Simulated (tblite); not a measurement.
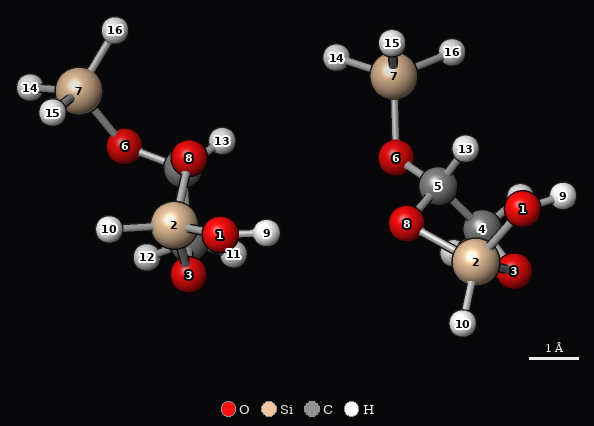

Two geometries of C₂H₈O₄Si₂, drawn at one scale. One is the start of a relaxation, the other its converged end. The picture is a ball-and-stick view, seen from a free direction.

Method: GFN2-xTB geometry optimisation, gas phase in tblite. 

Question: Which one is relaxed?

Answer: The left one is the relaxed one. Over 201 geometry steps the energy falls by 1.430 eV. The atom that moves furthest after the best rigid fit is H10 (2.27 Å). By element the largest moves are H 2.27 Å, O 2.14 Å, C 1.17 Å, Si 0.77 Å. Some distances before and after: Si2–O3 1.748 → 1.636 Å, Si2–O8 1.745 → 1.647 Å, O1–Si2 1.694 → 1.606 Å, C4–C5 1.482 → 1.552 Å. Among the angles between lasting bonds that change: Si2–O8–C5 96.9° → 111.1°, O1–Si2–H10 116.1° → 104.4°, O6–Si7–H14 107.1° → 96.8°. Among other motions, torsion angles change about C5–O6 by about 95°, C5–O8 by about 70°, Si2–O8 by about 65°.

Time and hardware: the GFN2-xTB geometry optimisation behind this (16 atoms in its input) took 2.7 s of wall time on one thread of Arm Neoverse N1, with a peak memory of 0.18 GiB. The host was shared, so the time is rough.
